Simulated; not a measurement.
```sh
dft run in.yaml --threads 2 --pin off --events-out ev --progress --plain --max-ram 4352MiB
```

```yaml
crystal:
  periodic: [false, false, false]
  atoms:
    - {symbol: C, position_ang: [-0.590718, 0.400131, -0.712468]}
    - {symbol: Si, position_ang: [0.355400, -0.159506, 0.549947]}
    - {symbol: O, position_ang: [1.126917, -1.599924, 1.053151]}
    - {symbol: H, position_ang: [-0.941343, -0.153466, -1.586816]}
    - {symbol: H, position_ang: [0.948038, -2.278777, 0.396119]}
    - {symbol: H, position_ang: [0.754552, 0.726285, 1.681251]}
basis:
  gaussian: {orbitals: "def2-TZVPPD.json"}
total_charge: -1
hamiltonian: {xc: {name: B3LYP}, dispersion: d4}
```

What structure does this define?

Formula CH₃OSi⁻. This geometry has Cs symmetry. All atoms lie on one plane. Coordination: 1 C bent; 1 Si trigonal planar; 1 O bent.

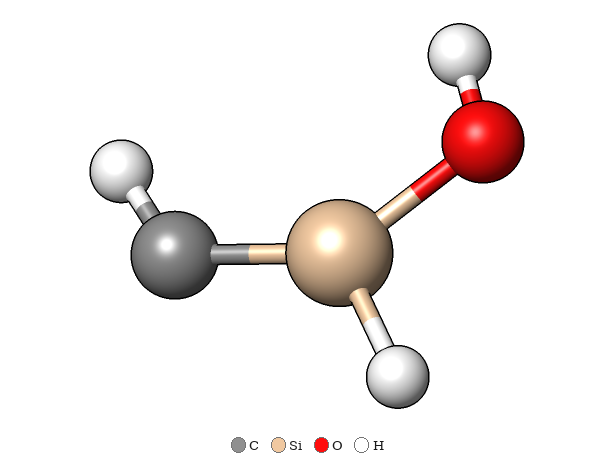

Cost: the B3LYP-D4/def2-TZVPPD run behind this (6 atoms in its input) took 2.3 s of wall time on 2 threads of Arm Neoverse V2. The host was shared, so the time is rough. The program was a development build.
